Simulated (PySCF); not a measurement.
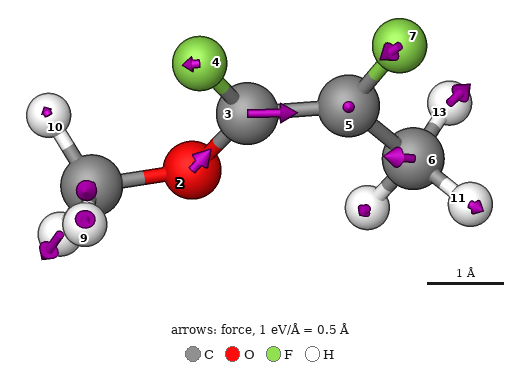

Starting geometry of C4H6F2O with the computed forces as purple arrows. The picture is a ball-and-stick view, seen from a free direction.

The start comes from GFN2-xTB. Its atoms were then displaced at random by about 0.01 Å.

Theory: PBE0-D3(BJ)/def2-SVP geometry optimisation, gas phase in PySCF 2.14.0, density-fitted response routines. 

Q: What follows when this structure is relaxed?

A: It isn't relaxed: the largest force vector, on a C atom, is 1.87 eV/Å. The final displacements have little in common with the starting forces (cosine between the two patterns 0.03). The atom that moves furthest after the best rigid fit is an H atom (0.92 Å). Largest moves by element: H 0.92 Å, O 0.58 Å, F 0.52 Å, C 0.37 Å. Some distances before and after: C–H 1.064 → 1.097 Å, C–O 1.389 → 1.418 Å, C–H 1.131 → 1.104 Å, C–F 1.360 → 1.340 Å. Bond angles that change, for instance: O–C–F 118.2° → 114.7°. Among other motions, groups turn about C–O by about 50°. After 8 geometry steps the energy has fallen by 0.184 eV.

Time and hardware: the PBE0-D3(BJ)/def2-SVP geometry optimisation behind this (13 atoms in its input) needed 2.2 min of wall time on one thread of Intel Xeon at 2.5 GHz, with a peak memory of 0.54 GiB. The host was shared with other jobs.
